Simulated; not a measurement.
# AgCl (Chlorargyrite, Fm-3m) at temperature and pressure

Wanted: expansion, heat capacity and stiffness of AgCl (Chlorargyrite) along isobars.

Method: DFT RPBE, scalar-relativistic, plane waves, PAW.

The database entry behind the starting cell differs from later determinations by our own check (an axis about 1.4 % short against later determinations), so it need not match the best structure at ambient conditions.

## (1) Starting point

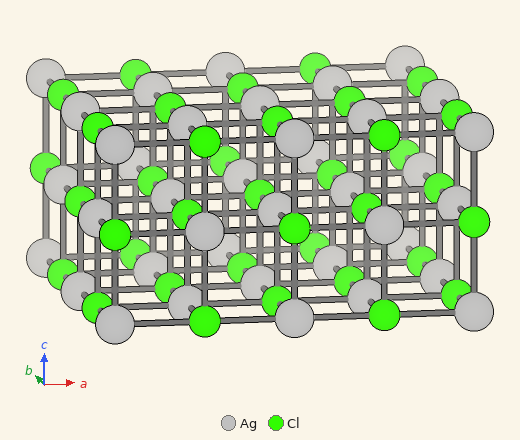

The starting structure, seen slightly off an axis (silver light grey, chlorine green). 2×2×1 cells are drawn. This picture shows the conventional cell, with its axes. Some periodic images of atoms are drawn too.

## (2) A first coarse run

Before spending time, one coarse run tells the gap and the pressure of the starting cell.

File input.yaml:

```yaml
crystal:
  lattice:
    - [0.0, 2.735, 2.735]
    - [2.735, 0.0, 2.735]
    - [2.735, 2.735, 0.0]
  atoms:
    - { symbol: Ag, position: [0.0, 0.0, 0.0] }
    - { symbol: Cl, position: [0.5, 0.5, 0.5] }
kpoints:
  mp_grid: { grid: [6, 6, 6] }
hamiltonian:
  xc: rpbe
scf:
  occupations: { method: gaussian, width: 0.1 }
output:
  forces: true
  stress: true
  eigenvalues: true
```

Run with:

```bash
$ dft run input.yaml --threads 4 --pin off --max-ram 8192MiB --backend cpu --events-out ev --progress --plain --runs-dir out
```

Numbers of over 12 decimals in the logs are rounded to 6 here.

Output:

```text
Engine: dft, aarch64-unknown-linux-gnu
Pseudopotentials: kind: paw
Pseudopotential: Ag, paw, valence charge 19, recommended cutoff 420 eV (normal), Ag.paw
Pseudopotential: Cl, paw, valence charge 7, recommended cutoff 420 eV (normal), Cl.paw
Functional definition: RPBE
  parameter kappa = 0.804
  parameter beta = 0.066725
  exchange = rpbe_x(kappa = kappa, mu = beta*pi^2/3)
  correlation = pbe_c(beta = beta)
Crystal: 2 atoms, lattice volume = 40.917 Å³
Basis set: ecut = 420 eV, 821 PW (Γ), exchange–correlation on 54×54×54 points (8 copies of the dense FFT grid, shifted against one another)
Bands: 17, of which v1, the nominal top of the filled ones, is band 13 counted from 1 (12 counted from 0)
Symmetry: 48 space group operations
Space group: Fm-3m (ITA 225), of the structure as read, at distance tolerance 3.4e-5 Å
k-points: 16 of 216
Non-local potential: Ag, projectors of the file, l = 0: 3, l = 1: 2, l = 2: 2, l = 3: 1
Non-local potential: Cl, projectors of the file, l = 0: 2, l = 1: 2, l = 2: 2
PAW form: soft (Blöchl's): semilocal exchange-correlation on the pseudo side does not see the compensation charge
PAW frozen core: Ag, regenerated for the run's functional, and the local potential with it (the file was generated under x = pbe(κ = 0.804, μ = 0.219515), c = pbe(β = 0.066725))
PAW frozen core: Cl, regenerated for the run's functional, and the local potential with it (the file was generated under x = pbe(κ = 0.804, μ = 0.219515), c = pbe(β = 0.066725))
PAW one-centre angular grid: Ag, 590 points (default); XC on 64 Gauss nodes
PAW one-centre angular grid: Cl, 110 points (default); XC on 64 Gauss nodes
Initial density: superposition of atomic densities (neutral atoms: chi_scale 0, normalization atom), corrected by the library's trained network
Initial wavefunctions: pseudopotential atomic-orbital guess
Functional: x = rpbe, c = pbe(β = 0.066725)
SCF iter   1: F=—  HF=-8682.567992 eV  |F-HF|=—  |Δ(HF+E_count)|=         —  Δρ=4.17e-3  dr2=6.80e-3  ethr=1.77e-3  ⟨swp⟩=5.1  Hψ=1274  notcnv=0
preconditioner: auto → none  [insulator: Δε(μ)=1.115 eV  Ē_g=11.269 eV  σ=0.100 eV  W_gap=1.00  n_scr=14 (ndim 8)  ℏωp=24.6 eV  f_vac=0.026  D(μ)=0.00/eV (n_scr^D=0)  ε∞_Penn≈5.8]
SCF iter   2: F=—  HF=-8682.567390 eV  |F-HF|=—  |Δ(HF+E_count)|=   6.02e-4  Δρ=1.83e-3  dr2=7.58e-4  ethr=2.61e-5  ⟨swp⟩=2.6  Hψ=568  notcnv=0
SCF iter   3: F=—  HF=-8682.567288 eV  |F-HF|=—  |Δ(HF+E_count)|=   1.02e-4  Δρ=7.74e-4  dr2=1.66e-4  ethr=2.92e-6  ⟨swp⟩=2.5  Hψ=458  notcnv=0
SCF iter   4: F=—  HF=-8682.567300 eV  |F-HF|=—  |Δ(HF+E_count)|=   1.18e-5  Δρ=3.34e-4  dr2=4.52e-5  ethr=6.38e-7  ⟨swp⟩=2.4  Hψ=383  notcnv=0
SCF iter   5: F=—  HF=-8682.567297 eV  |F-HF|=—  |Δ(HF+E_count)|=   3.33e-6  Δρ=7.02e-5  dr2=2.39e-6  ethr=1.74e-7  ⟨swp⟩=2.2  Hψ=352  notcnv=0
SCF iter   6: F=-8682.567297 eV  HF=-8682.567297 eV  |F-HF|=1.09e-8  |Δ(HF+E_count)|=   6.92e-7  Δρ=6.82e-6  dr2=1.86e-8  ethr=3.85e-10  ⟨swp⟩=3.1  Hψ=1061  notcnv=0
SCF 1 converged in 6 iterations: F = -8682.567297 eV  dr2 = 1.86e-8
  greatest PAW one-centre occupation: 1.000 electrons in one spin orbital (limit 2), on the Ag atom at site 0 (counted from 0), in its partial waves of l = 1
SCF converged after 6 iterations
Free energy (F): -8682.567297 eV
Harris-Foulkes:  -8682.567297 eV  (|F-HF|=1.09e-8)
Internal energy: -8682.567297 eV  (E = F + TS)
E sigma→0 (E₀):  -8682.567297 eV
Fermi energy:    9.496227 eV
--- Per-component energies (eV) ---
  E_band       = -340.384940
  E_kinetic    = 690.870623
  E_local      = -3148.008299  (includes V_loc(G=0)·N_el)
  E_nonlocal   = 111.154691
  E_hartree    = 1386.919189
  E_xc         = -291.354048
  E_vxc        = -355.150576  (∫ρ·V_xc dr)
  E_paw        = -4576.204875  (= ΣΔE_a)
  E_vpaw       = -413.092484  (= ΣTr[D̂ρ^β])
  E_aug_tail   = 0.000426  (compensation charges beyond the density's cutoff)
  E_ewald      = -2855.792444
  E_core_change = -0.152561  (= ΣΔE_core)
  E_smearing   = -0.000000  (= −TS)
  E_closure    = -0.000000  (closes the sum)
  Σ components = -8682.567297   (vs F -8682.567297, Δ=0.00e0)
--- Forces (eV/Å), atoms counted from 1 ---
  atom   1  Ag    -0.00000000     0.00000000     0.00000000
  atom   2  Cl     0.00000000    -0.00000000    -0.00000000
  max |Σ_I F_I| component: 3.68e-30 eV/Å
--- Stress (GPa, compression-positive) ---
        7.238824      -0.000000       0.000000
       -0.000000       7.238824      -0.000000
        0.000000       0.000000       7.238824
  P = ⅓ Tr σ = 7.2388 GPa (72.388 kbar)
--- Band table (eV; the first three rows and the last of 16) ---
  k-point 0: bands = [... 9 lower, 6.3993, 6.4503, 6.4503, 6.4503, 10.0265, 19.6860, 19.6860, 19.6860]
  k-point 1: bands = [... 9 lower, 6.4558, 6.7165, 7.5546, 7.5546, 11.1757, 17.8743, 19.0682, 19.0682]
  k-point 2: bands = [... 9 lower, 6.6529, 6.9514, 8.5318, 8.5318, 12.8080, 16.1462, 17.3301, 17.3301]
  k-point 15: bands = [... 9 lower, 6.8847, 6.8952, 6.9061, 7.5617, 12.6291, 16.8224, 17.3190, 18.0684]
```

The job ended after 0.35 s (4 threads of Arm Neoverse V2, shared host; peak memory 0.28 GiB).

Numbers from this step:

- pressure: 7.239 GPa
- gap on the k-mesh: 1.079 eV
- volume per atom: 20.46 Å³

The start is under 7.2 GPa at this level and looks like an insulator or semiconductor on this mesh.

## (3) Finding the static equilibrium

Phonons are second derivatives about a minimum, so cell and atoms are relaxed first, inside the symmetry of the start.

input.yaml, the sections that differ from step 2:

```yaml
kpoints:
  mp_grid: { grid: [8, 8, 8] }
scf:
  occupations: { method: gaussian, width: 0.02 }
output:
  forces: true
  stress: true
  eigenvalues: true
  write_density: true
  write_potential: true
  elf: true
  volumetric_format: npy
relax:
  adjacent_minimum: "off"
  f_tol: 0.005
  max_steps: 80
  cell: { stress_tol: 0.05 }
# crystal, hamiltonian: as in step 2
```

Output:

```text
[...]
Crystal: 2 atoms, lattice volume = 40.917 Å³
Basis set: ecut = 420 eV, 821 PW (Γ), exchange–correlation on 54×54×54 points (8 copies of the dense FFT grid, shifted against one another)
Bands: 17, of which v1, the nominal top of the filled ones, is band 13 counted from 1 (12 counted from 0)
Symmetry: 48 space group operations
[...]
k-points: 29 of 512
[...]
SCF iter   1: F=—  HF=-8682.568437 eV  |F-HF|=—  |Δ(HF+E_count)|=         —  Δρ=4.15e-3  dr2=6.71e-3  ethr=1.77e-3  ⟨swp⟩=5.4  Hψ=2412  notcnv=0
[...]
SCF iter   6: F=-8682.567799 eV  HF=-8682.567799 eV  |F-HF|=1.13e-8  |Δ(HF+E_count)|=   6.84e-7  Δρ=6.64e-6  dr2=1.77e-8  ethr=3.85e-10  ⟨swp⟩=6.2  Hψ=3078  notcnv=0
SCF 1 converged in 6 iterations: F = -8682.567799 eV  dr2 = 1.77e-8
[...]
relax step   1: F+E_penalty+E_count = -8682.56779886 eV  Δ(F+E_penalty+E_count) = +0.000e0 eV  max|allowed force component| = 2.472e-29 eV/Å  Δτ_max = 0.0000 Å  P = +7.229 GPa  Ω = 40.917 Å³  (6 SCF iters, dr2 threshold 1.00e-7 eV, accepted)
Crystal: 2 atoms, lattice volume = 47.003 Å³
Basis set: ecut = 420 eV, 941 PW (Γ), exchange–correlation on 54×54×54 points (8 copies of the dense FFT grid, shifted against one another)
[...]
iter 1 solved again at ethr=7.51e-5 eV; its pass at ethr=3.10e-3 eV (dr2=1.95e-2 eV) is discarded
[...]
SCF iter   6: F=-8682.699561 eV  HF=-8682.699561 eV  |F-HF|=5.55e-8  |Δ(HF+E_count)|=   4.06e-6  Δρ=5.60e-6  dr2=1.36e-8  ethr=7.69e-10  ⟨swp⟩=10.4  Hψ=3564  notcnv=0
SCF 2 converged in 6 iterations: F = -8682.699561 eV  dr2 = 1.36e-8
relax step   2: F+E_penalty+E_count = -8682.69956092 eV  Δ(F+E_penalty+E_count) = -1.318e-1 eV  max|allowed force component| = 2.367e-30 eV/Å  Δτ_max = 0.0000 Å  P = +0.664 GPa  Ω = 47.003 Å³  energy of the carried Pulay correction = -1.490e-3 eV  (6 SCF iters, dr2 threshold 2.00e-7 eV, accepted)
Crystal: 2 atoms, lattice volume = 47.721 Å³
[...]
SCF iter   5: F=-8682.701284 eV  HF=-8682.701284 eV  |F-HF|=4.13e-8  |Δ(HF+E_count)|=   1.14e-7  Δρ=6.03e-6  dr2=1.37e-8  ethr=7.69e-10  ⟨swp⟩=8.5  Hψ=3265  notcnv=0
SCF 3 converged in 5 iterations: F = -8682.701284 eV  dr2 = 1.37e-8
relax step   3: F+E_penalty+E_count = -8682.70128384 eV  Δ(F+E_penalty+E_count) = -1.723e-3 eV  max|allowed force component| = 3.550e-30 eV/Å  Δτ_max = 0.0000 Å  P = +0.181 GPa  Ω = 47.721 Å³  energy of the carried Pulay correction = -1.644e-3 eV  (5 SCF iters, dr2 threshold 2.00e-7 eV, accepted)
[...]
relax step   4: F+E_penalty+E_count = -8682.70138619 eV  Δ(F+E_penalty+E_count) = -1.024e-4 eV  max|allowed force component| = 2.761e-30 eV/Å  Δτ_max = 0.0000 Å  P = +0.008 GPa  Ω = 47.995 Å³  energy of the carried Pulay correction = -1.702e-3 eV  (4 SCF iters, dr2 threshold 8.19e-8 eV, accepted)
Basis set: ecut = 420 eV, 941 PW (Γ), exchange–correlation on 60×60×60 points (8 copies of the dense FFT grid, shifted against one another)
[...]
SCF iter   7: F=-8682.702571 eV  HF=-8682.702571 eV  |F-HF|=1.22e-10  |Δ(HF+E_count)|=  8.77e-10  Δρ=1.50e-7  dr2=6.66e-12  ethr=1.00e-12  ⟨swp⟩=4.0  Hψ=2329  notcnv=0
SCF 5 converged in 7 iterations: F = -8682.702571 eV  dr2 = 6.66e-12
relax step   5: F+E_penalty+E_count = -8682.70257148 eV  Δ(F+E_penalty+E_count) = -1.185e-3 eV  max|allowed force component| = 2.169e-30 eV/Å  Δτ_max = 0.0000 Å  P = -0.004 GPa  Ω = 47.995 Å³  stress off target by 4.48e-3 GPa  SCF on the basis re-selected at this cell (its energy is not comparable with the rows above)  (7 SCF iters)
basis re-selected at this cell: Δ(F+E_penalty+E_count) = -1.185e-3 eV, ΔP = -0.012 GPa vs the last step (what re-selecting the basis moved, of the pressure what is left beyond the Pulay correction that the steps carried, after the strain that the cell walked since its last selection, with what the two solves' SCF thresholds leave and, on support functions, any second-order correction that the steps lacked; it is no measure of the basis error at this ecutwfc). The dense FFT grid was sized anew with the basis: this SCF ran on 30×30×30 points, the steps before it on 27×27×27, so part of this shift can come from that change (see relax.cell in the input reference). [rest of the remark cut]
SCF converged after 7 iterations
Free energy (F): -8682.702571 eV
[...]
Internal energy: -8682.702571 eV  (E = F + TS)
E sigma→0 (E₀):  -8682.702571 eV
Fermi energy:    6.942086 eV
[...]
--- Stress (GPa, compression-positive) ---
       -0.004475      -0.000000      -0.000000
       -0.000000      -0.004475      -0.000000
       -0.000000      -0.000000      -0.004475
  P = ⅓ Tr σ = -0.0045 GPa (-0.045 kbar)
--- Band table (eV; the first three rows and the last of 29) ---
  k-point 0: bands = [... 9 lower, 4.3879, 4.5113, 4.5113, 4.5113, 7.5254, 17.2276, 17.2276, 17.2276]
  k-point 1: bands = [... 9 lower, 4.3925, 4.5963, 5.1102, 5.1102, 8.1442, 15.9859, 16.8673, 16.8673]
  k-point 2: bands = [... 9 lower, 4.4826, 4.7051, 5.7260, 5.7260, 9.3591, 14.3206, 15.6337, 15.6337]
  k-point 28: bands = [... 9 lower, 4.7023, 4.7071, 4.7071, 5.4391, 10.5171, 14.3808, 14.3808, 14.4397]
--- Relaxed structure (4 steps of the walk, 4 accepted, 1 SCFs on fresh bases) ---
  F+E_penalty+E_count = -8682.70257148 eV   max|allowed force component| = 2.169e-30 eV/Å   (the final SCF, on the basis selected at the relaxed cell)
  cell:  # Å, volume = 47.9949 Å³
    - [0, 2.884398, 2.884398]
    - [2.884398, 0, 2.884398]
    - [2.884398, 2.884398, 0]
  atoms:
    - { symbol: Ag, position: [0, 0, 0] }
    - { symbol: Cl, position: [0.5, 0.5, 0.5] }
```

Elapsed: 2 s, on 4 threads; peak memory 0.34 GiB.

Relaxation path:

| step | energy less that of the first step (eV) | largest force component (eV/Å) | pressure (GPa) | volume (Å³) |
| --- | --- | --- | --- | --- |
| 1 | 0.0000 | 0.0000 | 7.23 | 40.92 |
| 2 | -0.1318 | 0.0000 | 0.66 | 47.00 |
| 3 | -0.1335 | 0.0000 | 0.18 | 47.72 |
| 4 | -0.1336 | 0.0000 | 0.01 | 47.99 |
| 5* | -0.1348 | 0.0000 | 0.00 | 47.99 |

Relaxation steps marked * repeat the geometry before them on a plane-wave basis chosen anew for their cell, so energy and pressure can jump there.

The run keeps the 48 symmetry operations that it works with, so distortions that break them were not tested.

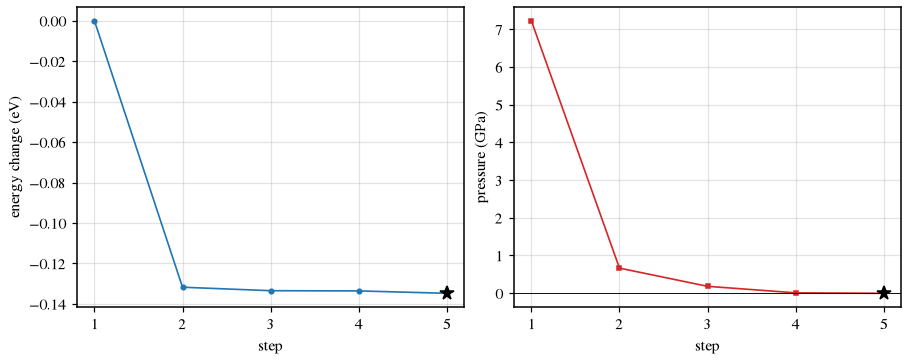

Energy and pressure along the relaxation. Stars mark steps on a basis chosen anew.

| conventional cell, symmetrised | before | after | change |
| --- | --- | --- | --- |
| a (Å) | 5.470 | 5.769 | +5.5 % |
| b (Å) | 5.470 | 5.769 | +5.5 % |
| c (Å) | 5.470 | 5.769 | +5.5 % |
| volume (Å³/atom) | 20.46 | 24.00 | +17.3 % |

The relaxed structure:

```xyz
2
Lattice="0.0000 2.8844 2.8844 2.8844 0.0000 2.8844 2.8844 2.8844 0.0000" Properties=species:S:1:pos:R:3 pbc="T T T"
Ag    0.0000    0.0000    0.0000
Cl    2.8844    2.8844    2.8844
```

This step gave:

```
pressure          : -0.004475 GPa
gap on the k-mesh : 1.167 eV
volume per atom   : 24.00 Å³
```

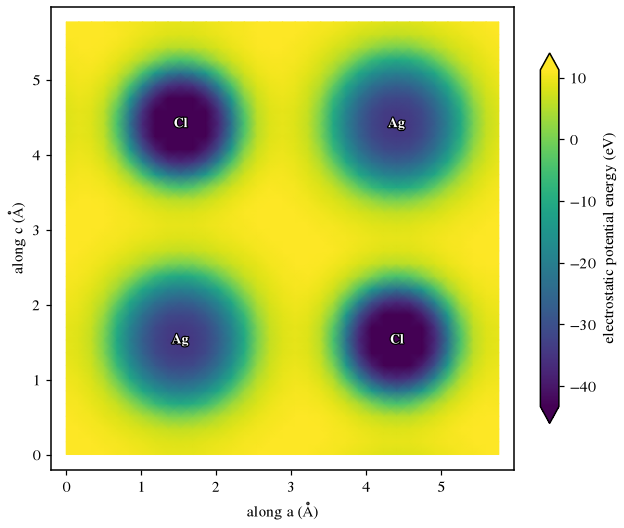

Electrostatic potential energy in the ac plane of the conventional cell at fractional y = 0.000, with atoms of Ag and Cl within 0.2 Å of it. With pseudopotentials it is smooth inside the atoms' cores, unlike the true potential. The map starts off the cell's origin, so that atoms lie inside it.

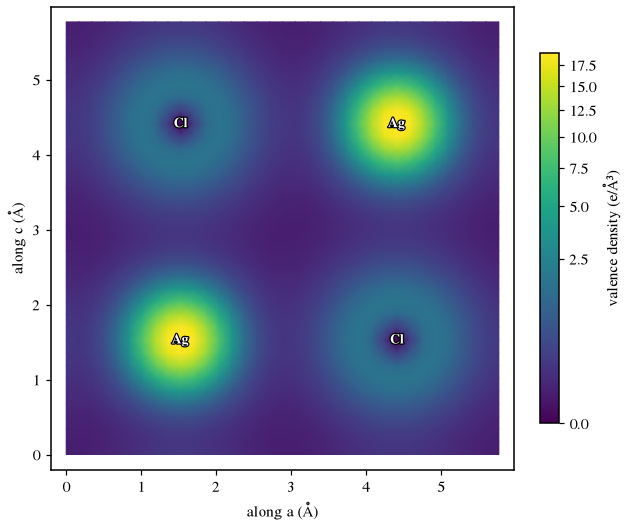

Valence density in the ac plane of the conventional cell at fractional y = 0.000, with atoms of Ag and Cl within 0.2 Å of it. It is the smooth field of the valence electrons, not physical close to the nuclei. The map starts off the cell's origin, so that atoms lie inside it. The colour scale is stretched toward low values.

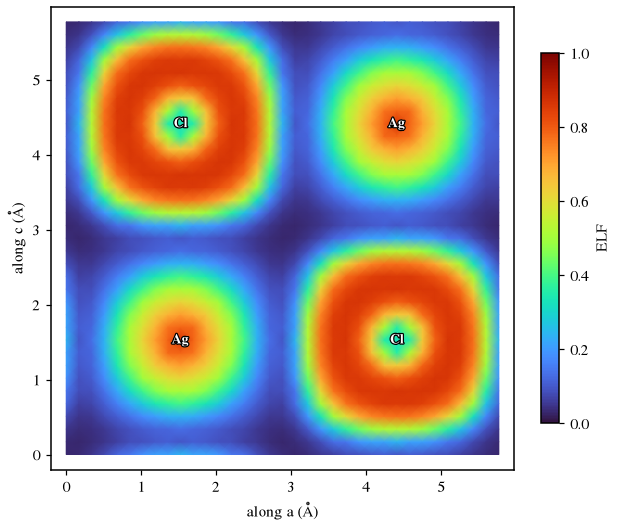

ELF in the ac plane of the conventional cell at fractional y = 0.000, with atoms of Ag and Cl within 0.2 Å of it. It is the smooth field of the valence electrons, not physical close to the nuclei. The map starts off the cell's origin, so that atoms lie inside it.

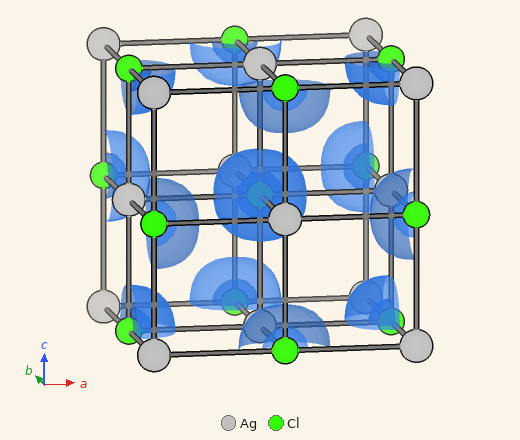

Surface of ELF = 0.79.

The relaxation ends with a pressure of 0.00 GPa.

## (4) A second relaxation

The relaxation is run once more from where the first one ended, as the script does after a large change of volume or of the gap, with mesh and occupations reviewed.

input.yaml, the sections that differ from step 3:

```yaml
crystal:
  lattice:
    - [0.0, 2.8843977905, 2.8843977905]
    - [2.8843977905, 0.0, 2.8843977905]
    - [2.8843977905, 2.8843977905, 0.0]
  atoms:
    - { symbol: Ag, position: [0.0, 0.0, 0.0] }
    - { symbol: Cl, position: [0.5, 0.5, 0.5] }
output:
  forces: true
  stress: true
  eigenvalues: true
# kpoints, hamiltonian, scf, relax: as in step 3
```

Output:

```text
[...]
Crystal: 2 atoms, lattice volume = 47.995 Å³
Basis set: ecut = 420 eV, 941 PW (Γ), exchange–correlation on 60×60×60 points (8 copies of the dense FFT grid, shifted against one another)
Bands: 17, of which v1, the nominal top of the filled ones, is band 13 counted from 1 (12 counted from 0)
Symmetry: 48 space group operations
[...]
k-points: 29 of 512
[...]
k-point 28: bands = [... 9 lower, 4.7023, 4.7071, 4.7071, 5.4391, 10.5171, 14.3808, 14.3808, 14.4397]
--- Relaxed structure (1 steps of the walk, 1 accepted, 1 SCFs on fresh bases) ---
[...]
cell:  # Å, volume = 47.9949 Å³
    - [0.0, 2.8843977905, 2.8843977905]
    - [2.8843977905, 0.0, 2.8843977905]
    - [2.8843977905, 2.8843977905, 0.0]
  atoms:
    - { symbol: Ag, position: [0.0, 0.0, 0.0] }
    - { symbol: Cl, position: [0.5, 0.5, 0.5] }
[key lines of the parts left out:]
SCF converged after 4 iterations
Free energy (F): -8682.702571 eV
Fermi energy:    6.942080 eV
P = ⅓ Tr σ = -0.0045 GPa (-0.045 kbar)
```

The job ended after 0.92 s (4 threads; peak memory 0.33 GiB).

Little changed from the start: no atom moved by 0.005 Å and no cell edge by 0.1 %.

Numbers from this step:

```yaml
pressure: -0.004464 GPa
```

## (5) Relaxing to small residual forces and stress

The thresholds are tightened for a last relaxation ahead of the phonons, and where mesh or smearing change with them the cell follows.

input.yaml, the sections that differ from step 4:

```yaml
scf:
  occupations: { method: fixed }
relax:
  adjacent_minimum: "off"
  f_tol: 0.001
  max_steps: 60
  cell: { stress_tol: 0.01 }
# crystal, kpoints, hamiltonian, output: as in step 4
```

Output:

```text
[...]
Crystal: 2 atoms, lattice volume = 47.995 Å³
Basis set: ecut = 420 eV, 941 PW (Γ), exchange–correlation on 60×60×60 points (8 copies of the dense FFT grid, shifted against one another)
Bands: 17, of which v1, the nominal top of the filled ones, is band 13 counted from 1 (12 counted from 0)
Symmetry: 48 space group operations
[...]
k-points: 29 of 512
[...]
k-point 28: bands = [... 9 lower, 4.7023, 4.7071, 4.7071, 5.4391, 10.5171, 14.3808, 14.3808, 14.4397]
--- Relaxed structure (1 steps of the walk, 1 accepted, 1 SCFs on fresh bases) ---
[...]
cell:  # Å, volume = 47.9949 Å³
    - [0.0, 2.8843977905, 2.8843977905]
    - [2.8843977905, 0.0, 2.8843977905]
    - [2.8843977905, 2.8843977905, 0.0]
  atoms:
    - { symbol: Ag, position: [0.0, 0.0, 0.0] }
    - { symbol: Cl, position: [0.5, 0.5, 0.5] }
[key lines of the parts left out:]
SCF converged after 6 iterations
Free energy (F): -8682.702571 eV
Fermi energy:    6.358065 eV
P = ⅓ Tr σ = -0.0045 GPa (-0.045 kbar)
```

The job ended after 0.95 s (4 threads; peak memory 0.32 GiB; 3 s of CPU time).

Little changed from the start: no atom moved by 0.005 Å and no cell edge by 0.1 %.

Numbers from this step:

| Quantity | Value |
| --- | --- |
| pressure | -0.004470 GPa |

The residual pressure is -0.0045 GPa, small enough for phonons.

(Part 1 of 3 ends here.)

[Logs are printed without paths, hosts, clocks, repeated set-up lines and the standing remarks that a program may print on its own settings, such as how far it seeks lower states.]

[Hosts, paths, dates, database ids (printed as entryN), source tags and the programs' standing remarks are cut or masked in the printed files.]

[A step with changed settings may run another functional than the one named; its input shows which.]
